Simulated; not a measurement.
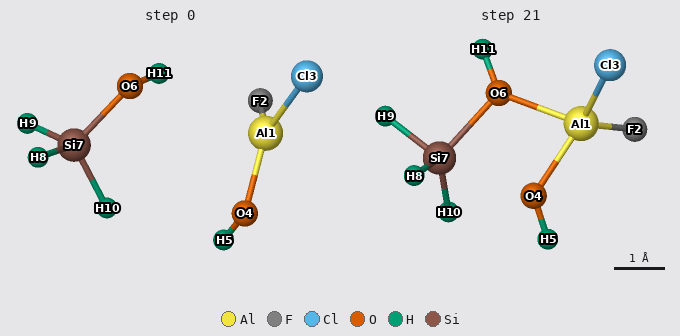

The structure of AlSiH₅O₂ClF before (left) and after (right) a relaxation, at one scale.

Style: ball-and-stick. Shown at a tilt.

The run was meant to prepare an end point of a later path (reaction) calculation, from a guessed geometry; whether the relaxed structure still is that end point isn't judged here.

All numbers below come from RKS PBE0-D4/6-31G*.

The input:
```yaml
crystal:
  periodic: [false, false, false]
  atoms:
    - { symbol: Al, position_ang: [0.094438, 0.333745, -0.176706] }
    - { symbol: F, position_ang: [-0.288857, 0.215103, 1.452411] }
    - { symbol: Cl, position_ang: [1.882048, 1.247487, -0.718051] }
    - { symbol: O, position_ang: [-1.009362, -0.13838, -1.374436] }
    - { symbol: H, position_ang: [-1.822159, -0.60357, -1.146488] }
    - { symbol: O, position_ang: [0.605973, -2.377671, 0.904408] }
    - { symbol: Si, position_ang: [-0.50059, -3.556045, 0.473399] }
    - { symbol: H, position_ang: [0.091228, -4.259752, -0.697246] }
    - { symbol: H, position_ang: [-0.748349, -4.50653, 1.601137] }
    - { symbol: H, position_ang: [-1.818906, -2.955267, 0.081509] }
    - { symbol: H, position_ang: [0.337734, -1.801019, 1.656762] }
basis:
  gaussian: { orbitals: "6-31G*" }
hamiltonian:
  xc: pbe0
  dispersion: d4
relax:
  f_tol: 0.03
  max_steps: 50
```

Command:
```bash
dft run input.yaml --threads 4 --pin off --max-ram 5120MiB --backend cpu --events-out ev --progress --plain --runs-dir out
```

What changed between the two?

Answer. The atom that moves furthest after the best rigid fit is O4 (1.13 Å). By element the largest moves are O 1.13 Å, F 0.90 Å, H 0.84 Å, Cl 0.79 Å, Al 0.60 Å, Si 0.59 Å. Some distances before and after: O4–Si7 3.918 → 2.206 Å, Al1–O6 2.963 → 1.871 Å, Al1–Si7 3.988 → 2.988 Å, O6–Si7 1.673 → 1.777 Å. New bonds form, among them: Al1–O6 (2.96 → 1.87 Å). Bond angles that change, for instance: O6–Si7–H9 111.3° → 93.4°, O6–Si7–H8 105.8° → 116.5°, H8–Si7–H10 109.5° → 118.3°. Among other motions, groups turn about O6–Si7 by about 70°, Al1–O4 by about 45°. Over 21 geometry steps the energy falls by 1.076 eV. The largest force component goes from 0.9 to 0.029 eV/Å. The run took 47 s on 4 threads of Arm Neoverse V2, on a shared host, peak memory 0.27 GiB.
